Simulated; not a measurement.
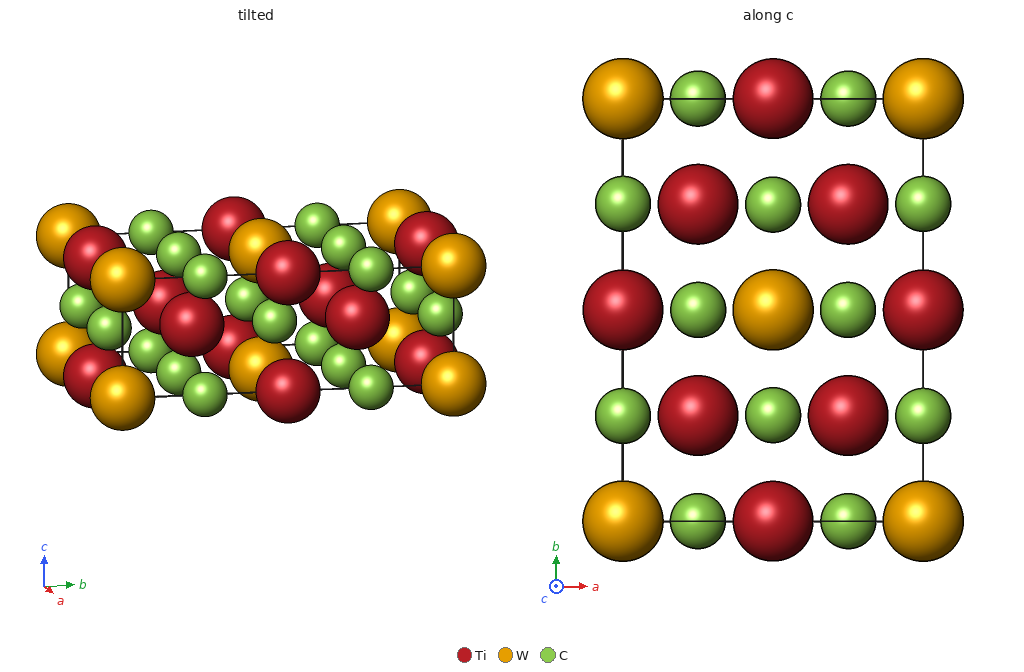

This spheres-only model is shown slightly off an axis and along the c axis. The lines enclose the conventional unit cell; boundary atoms appear with their images. Cell: a = 6.15 Å, b = 8.65 Å, c = 3.06 Å, α = 90.00°, β = 90.00°, γ = 90.00°.

The structure was taken from a structure type filled with these elements by a generator (whether the compound takes this form wasn't checked). Earlier steps of the study, as a rule a relaxation of our own, may have changed the cell and positions, so they can lie some per cent off the listed ones. It went into a calculation with the program.

Characterise what is shown.

It has the composition Ti₃WC₄. Its lattice is base-centred orthorhombic, its space group Cmmm (No. 65). With Z = 2, the cell contains 6 Ti, 2 W, 8 C. Each Ti atom is coordinated by six C in an octahedral arrangement at about 2.2 Å. Around each W lie six C in an octahedral arrangement at about 2.2 Å. C takes two kinds of site: 4i with five Ti and one W in an octahedral arrangement (about 2.2 Å to Ti, 2.2 Å to W); 4h with four Ti and two W in an octahedral arrangement (about 2.2 Å to Ti, 2.2 Å to W). Not all metal-metal contacts are counted.

Calculation details: DFT r2SCAN, scalar-relativistic, plane waves, PAW; wavefunction cutoff 500 eV, k-points about 0.17 Å⁻¹ apart, Gaussian smearing of 0.1 eV, no spin polarisation.

What is the electronic character?

A metal: bands cross the Fermi level.

Give the Bader charge of each element.

Ti +1.78 e; W +1.80 e; C -1.78 e.

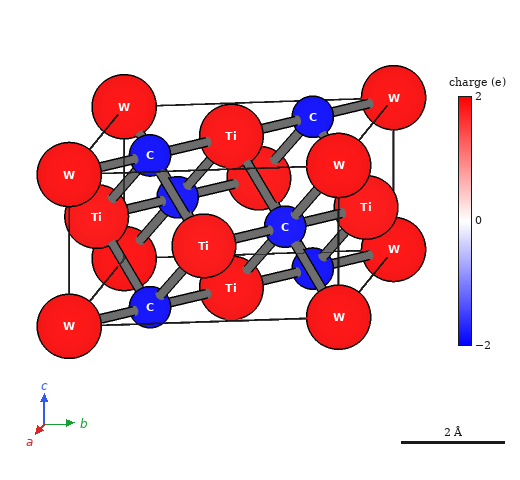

The atoms coloured by those charges. The run's cell of 8 atoms is drawn, so axes and origin can differ from the first picture.

Is this an equilibrium geometry for the method given?

No. The largest force is 0.08 eV/Å, on C. The pressure is -1.7 GPa, so the cell would contract.

Timing: the r2SCAN single point behind this (8 atoms in its input) took 23 s (wall time) on 4 threads of AMD EPYC 9R45 (Zen 5), with a peak memory of 1.3 GiB. The command was `dft run input.yaml --threads 4 --pin off --max-ram 8192MiB --backend cpu --events-out ev --progress --plain --runs-dir out`. The host was shared, and the program was a development build.
